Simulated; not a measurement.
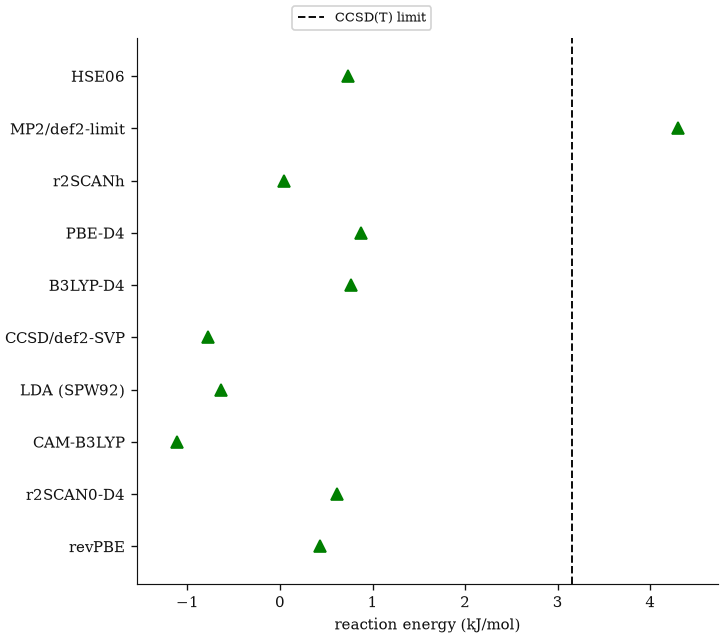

Electronic reaction energy of CH₅FSeSi (C[SiH](F)[SeH]) + H₂S (S) → CH₅FSSi (C[SiH](F)S) + H₂Se ([SeH2]) (SMILES in brackets) at several levels (functionals in def2-TZVPP unless a basis is named), isolated molecules at PBE0-D4 triple-zeta geometries, minima by their frequencies, no zero-point or thermal terms. The line is frozen-core CCSD(T) at the basis limit (MP2 extrapolated from triple and quadruple zeta, plus CCSD(T) less MP2 in a smaller set). No dispersion term is added to HSE06, r2SCANh, CAM-B3LYP and revPBE. The distance of CCSD/def2-SVP to the limit includes basis error.

### Which level comes closest to the line (CCSD(T) limit), and which misses most?

Closest MP2/def2-limit (4.3 kJ/mol), against 3.2 kJ/mol; farthest CAM-B3LYP (−1.1 kJ/mol).

### What range do the values span, the line included?

From −1.1 kJ/mol (CAM-B3LYP) to 4.3 kJ/mol (MP2/def2-limit).

Caveats: no scalar relativity up to krypton; outer-core shells are correlated without core-valence functions, which makes the correlated values less sure.
